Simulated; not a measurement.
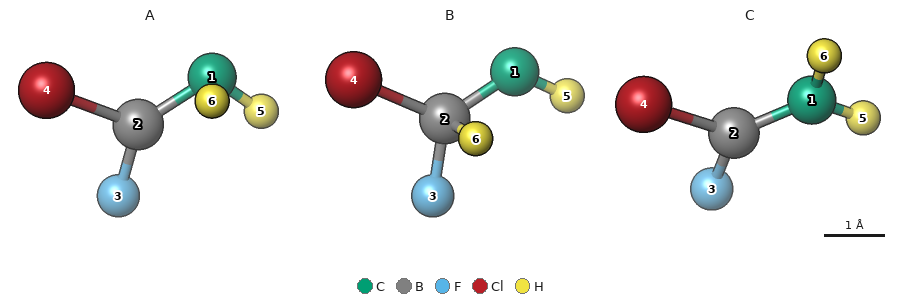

3 geometries from one relaxation of CH2BClF (charge −1), in shuffled order. A ball-and-stick model, seen at a tilt.



Method: RKS PBE-D4/def2-SVPD. Set-up: force threshold 0.03 eV/Å; at most 250 steps.

Q: Put them in the order of the run, from the start to the converged end.

A: B, A, C. They are steps 0, 5, 13, at +363.0 kJ/mol, +109.9 kJ/mol relative to the last. The largest move after the best rigid fit is that of H6, 1.62 Å. Largest moves by element: H 1.62 Å, F 0.75 Å, C 0.60 Å, Cl 0.47 Å, B 0.31 Å. Near-neighbour distances that change, for instance: B2–H6 1.150 → 2.249 Å, C1–H6 1.748 → 1.101 Å, B2–Cl4 1.869 → 1.895 Å, B2–F3 1.374 → 1.397 Å. New bonds form: C1–H6 (1.75 → 1.10 Å). Bonds break: B2–H6 (1.15 → 2.25 Å). After 13 geometry steps the energy has fallen by 363.0 kJ/mol. The largest force component goes from 2.9 to 0.012 eV/Å. The run took 19 s on 2 threads of Intel Xeon 6975P-C, with other jobs on the host.
